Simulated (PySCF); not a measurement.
# C5H7FSn: saddle-point search

- system: C5H7FSn
- method: B3LYP-D3(BJ)/def2-SVP saddle search from the GFN2-xTB point and Hessian, gas phase (PySCF 2.14.0)

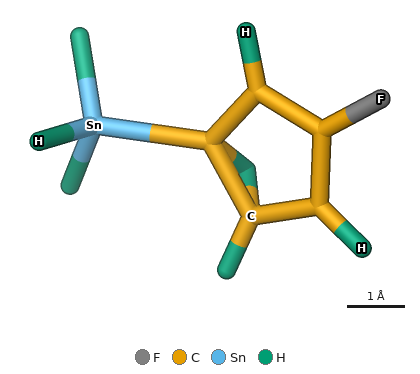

The starting structure (stick view, seen at a tilt). Sticks mark near contacts. Bond lengths as drawn: C–C 1.38 to 1.50 Å, C–F 1.35 Å, C–H 1.07 to 1.29 Å, C–Sn 2.12 Å and H–Sn 1.65 to 1.66 Å.

The input:
```
{"job": {"xc": "B3LYP", "basis": "def2-SVP", "kind": "refine"}, "charge": 0, "multiplicity": 1}
F      1.182740     2.402391     1.980870
C      0.912191     1.387481     1.140264
C     -0.358625     1.039830     0.725759
C     -0.242937    -0.036416    -0.168201
Sn    -1.800663    -1.315015    -0.819165
C      1.223386    -0.323569    -0.272566
C      1.879388     0.575136     0.564862
H     -1.274609     1.511499     1.024384
H      0.515092     0.292095    -1.152398
H     -3.160220    -0.435743    -1.151569
H     -2.158904    -2.445960     0.329650
H     -1.304246    -2.097407    -2.195359
H      1.649791    -1.196184    -0.734321
H      2.937616     0.641863     0.727791
```

The first line tells a small driver script what to run in PySCF; the rest is the geometry in Å.

Machine: 1 CPU thread, shared host.

Command:
```bash
OMP_NUM_THREADS=1 python <driver script> task.json out
```

What the program printed:
```
step      E/eV     max force
  0    -13840.68797   1.0697
  1    -13840.84783   0.3472
  2    -13840.85378   0.0556
  3    -13840.85393   0.0313
  4    -13840.85318   0.1100
  5    -13840.85402   0.0139
```

Trajectory as extended XYZ (Å, eV, eV/Å), 6 frames, from step=0 to step=5:
```
14
Properties=species:S:1:pos:R:3:forces:R:3 step=0 energy=-13840.68797
F     1.1827    2.4024    1.9809   -0.0530  -0.2320  -0.2480
C     0.9122    1.3875    1.1403    0.3280   0.5710   0.8430
C    -0.3586    1.0398    0.7258   -0.3190   0.1160  -0.0290
C    -0.2429   -0.0364   -0.1682    0.1490  -0.5600  -0.0350
Sn   -1.8007   -1.3150   -0.8192    0.2920   0.2140   0.0110
C     1.2234   -0.3236   -0.2726   -0.3870  -0.2430   0.3420
C     1.8794    0.5751    0.5649    0.3770   0.2260   0.1320
H    -1.2746    1.5115    1.0244   -0.4790   0.3680   0.1110
H     0.5151    0.2921   -1.1524   -0.0180   0.3250  -0.6340
H    -3.1602   -0.4357   -1.1516   -0.7740   0.5990  -0.1690
H    -2.1589   -2.4460    0.3296   -0.1580  -0.6680   0.7720
H    -1.3042   -2.0974   -2.1954    0.3400  -0.4070  -0.7730
H     1.6498   -1.1962   -0.7343    0.1140  -0.4020  -0.3590
H     2.9376    0.6419    0.7278    0.5890   0.0940   0.0350
14
Properties=species:S:1:pos:R:3:forces:R:3 step=1 energy=-13840.84783
F     1.1831    2.4219    1.9706   -0.0070  -0.0690  -0.0620
C     0.9172    1.3936    1.1570    0.0950   0.2270   0.2450
C    -0.3614    1.0536    0.7211   -0.1940   0.0690   0.0510
C    -0.2376   -0.0471   -0.1544   -0.0340  -0.2200  -0.1510
Sn   -1.8163   -1.3341   -0.8285   -0.0530  -0.0520  -0.0710
C     1.2245   -0.3373   -0.2432   -0.1400  -0.0930  -0.0290
C     1.8931    0.5764    0.5873    0.1870   0.0540   0.0840
H    -1.2798    1.5664    0.9858   -0.1120   0.0970   0.0160
H     0.5369    0.2866   -1.1730   -0.0040   0.0220  -0.0590
H    -3.2264   -0.3913   -1.1000    0.0290   0.0000   0.0110
H    -2.1346   -2.5402    0.3526    0.0150   0.0110   0.0070
H    -1.3046   -2.0857   -2.2929   -0.0060   0.0280   0.0440
H     1.6432   -1.2188   -0.7196    0.0390  -0.1110  -0.0930
H     2.9628    0.6561    0.7372    0.1840   0.0380   0.0070
14
Properties=species:S:1:pos:R:3:forces:R:3 step=2 energy=-13840.85378
F     1.1800    2.4189    1.9747    0.0020   0.0170   0.0040
C     0.9153    1.3913    1.1647    0.0060   0.0030   0.0000
C    -0.3677    1.0535    0.7207   -0.0510   0.0210   0.0070
C    -0.2401   -0.0534   -0.1564    0.0140   0.0210   0.0000
Sn   -1.8204   -1.3400   -0.8325    0.0000   0.0090   0.0070
C     1.2231   -0.3429   -0.2390    0.0010  -0.0310  -0.0340
C     1.8971    0.5736    0.5956    0.0220   0.0050   0.0090
H    -1.2861    1.5850    0.9690    0.0330  -0.0300  -0.0030
H     0.5421    0.2841   -1.1746   -0.0020  -0.0060   0.0050
H    -3.2229   -0.3863   -1.0867   -0.0080   0.0030  -0.0010
H    -2.1226   -2.5442    0.3526   -0.0030  -0.0080   0.0070
H    -1.3118   -2.0811   -2.2970    0.0020  -0.0050  -0.0140
H     1.6413   -1.2243   -0.7260   -0.0010   0.0060   0.0090
H     2.9726    0.6657    0.7350   -0.0140  -0.0050   0.0030
14
Properties=species:S:1:pos:R:3:forces:R:3 step=3 energy=-13840.85393
F     1.1786    2.4253    1.9690    0.0000  -0.0100  -0.0070
C     0.9151    1.3939    1.1625   -0.0010   0.0070   0.0010
C    -0.3678    1.0546    0.7180    0.0260  -0.0160  -0.0070
C    -0.2383   -0.0537   -0.1573   -0.0020  -0.0040   0.0080
Sn   -1.8210   -1.3391   -0.8328    0.0040   0.0030   0.0000
C     1.2250   -0.3449   -0.2372   -0.0040   0.0110   0.0190
C     1.8975    0.5739    0.5972   -0.0100  -0.0010  -0.0020
H    -1.2865    1.5812    0.9678   -0.0160   0.0110   0.0010
H     0.5446    0.2800   -1.1740   -0.0020   0.0060  -0.0110
H    -3.2257   -0.3850   -1.0767    0.0000   0.0000   0.0010
H    -2.1185   -2.5499    0.3479    0.0000  -0.0010   0.0000
H    -1.3195   -2.0737   -2.3046   -0.0020   0.0020   0.0020
H     1.6443   -1.2276   -0.7198    0.0010  -0.0060  -0.0050
H     2.9722    0.6649    0.7401    0.0050  -0.0010   0.0000
14
Properties=species:S:1:pos:R:3:forces:R:3 step=4 energy=-13840.85318
F     1.1761    2.4600    1.9311   -0.0090  -0.0040  -0.0050
C     0.9135    1.4120    1.1467    0.0190  -0.0760   0.0030
C    -0.3664    1.0634    0.7016   -0.0840   0.0710  -0.0010
C    -0.2341   -0.0631   -0.1506    0.0220   0.0230  -0.0100
Sn   -1.8221   -1.3391   -0.8332   -0.0110  -0.0230  -0.0150
C     1.2283   -0.3615   -0.2100    0.0160   0.0130  -0.0030
C     1.8973    0.5724    0.6109   -0.0300   0.0050  -0.0200
H    -1.2885    1.5993    0.9312    0.0730  -0.0370  -0.0200
H     0.5568    0.2506   -1.1689   -0.0080  -0.0200   0.0440
H    -3.2422   -0.3869   -0.9893    0.0190  -0.0090   0.0050
H    -2.0760   -2.6122    0.2944    0.0090   0.0260  -0.0140
H    -1.3623   -1.9995   -2.3562   -0.0100   0.0110   0.0350
H     1.6487   -1.2556   -0.6719   -0.0050   0.0180   0.0080
H     2.9710    0.6602    0.7640   -0.0010   0.0010  -0.0070
14
Properties=species:S:1:pos:R:3:forces:R:3 step=5 energy=-13840.85402
F     1.1757    2.4346    1.9578    0.0030   0.0040   0.0050
C     0.9135    1.3986    1.1575   -0.0090   0.0030  -0.0050
C    -0.3680    1.0598    0.7084    0.0120  -0.0070   0.0010
C    -0.2369   -0.0550   -0.1581    0.0000  -0.0010   0.0010
Sn   -1.8209   -1.3385   -0.8333    0.0010   0.0040   0.0070
C     1.2258   -0.3506   -0.2280   -0.0040   0.0040   0.0030
C     1.8965    0.5720    0.6035   -0.0040  -0.0050  -0.0020
H    -1.2872    1.5909    0.9488   -0.0020   0.0040   0.0000
H     0.5523    0.2701   -1.1734    0.0020   0.0010  -0.0020
H    -3.2333   -0.3875   -1.0393   -0.0030   0.0030   0.0000
H    -2.0947   -2.5710    0.3303   -0.0010  -0.0030   0.0040
H    -1.3385   -2.0461   -2.3237    0.0010  -0.0030  -0.0080
H     1.6452   -1.2378   -0.7025    0.0000  -0.0030  -0.0010
H     2.9707    0.6604    0.7520    0.0030   0.0000  -0.0010
```

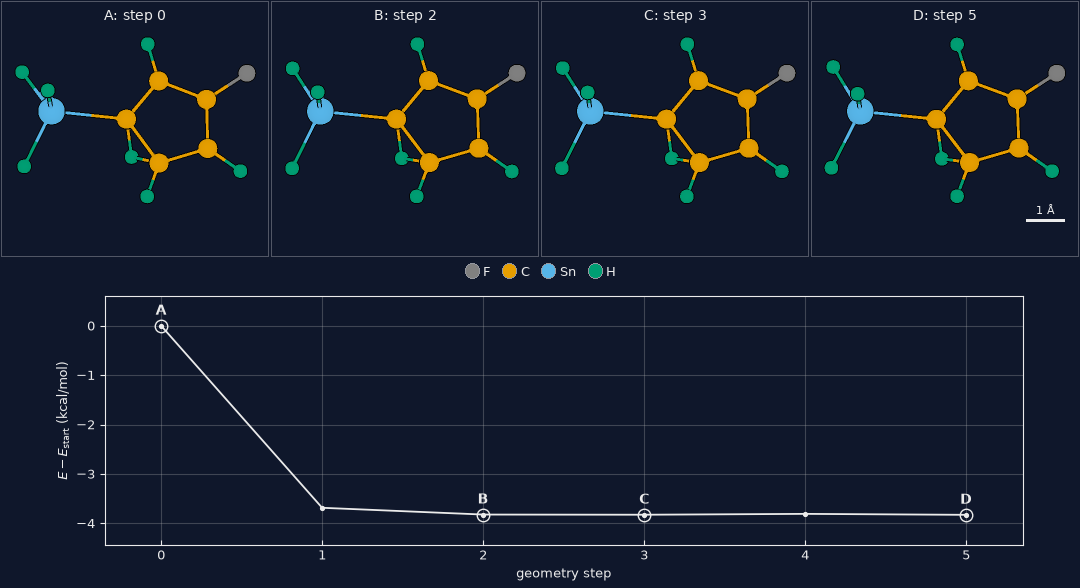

Frames of the saddle-point search (ball-and-stick view, seen at a tilt) above the curves, on which the letters mark them (steps are counted from 0).

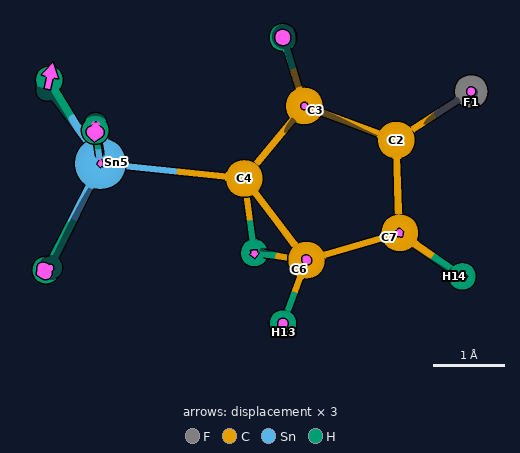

Start (faint) and end (solid) with the displacements as pink arrows, magnified 3 times (ball-and-stick view, seen at a tilt). The two geometries are laid on each other by the best rigid fit. After 5 geometry steps the energy has fallen by 3.83 kcal/mol. Largest force component: 0.84 eV/Å at the start, 0.012 eV/Å at the end. The largest moves after the best rigid fit, 0.14 Å, are those of H10, H11 and H12. Largest moves by element: H 0.14 Å, C 0.05 Å, F 0.04 Å, Sn 0.03 Å. Distances before and after: Sn5–H10 1.653 → 1.715 Å, Sn5–H12 1.659 → 1.719 Å, C4–H9 1.285 → 1.326 Å, C6–H9 1.286 → 1.316 Å. Among the angles that change: H9–C6–H13 108.2° → 105.5°, C4–H9–C6 71.3° → 68.8°. (Atoms are counted from 1 in the order of the input.)

Summary:

```json
{"quantity": "outcome", "value": "converged"}
{"quantity": "total energy", "value": "−508.642008 hartree"}
{"quantity": "wall time", "value": "89 s"}
{"quantity": "peak memory", "value": "0.74 GiB"}
```

Hardware: one thread of Arm Neoverse V1. The machine was shared with other jobs.
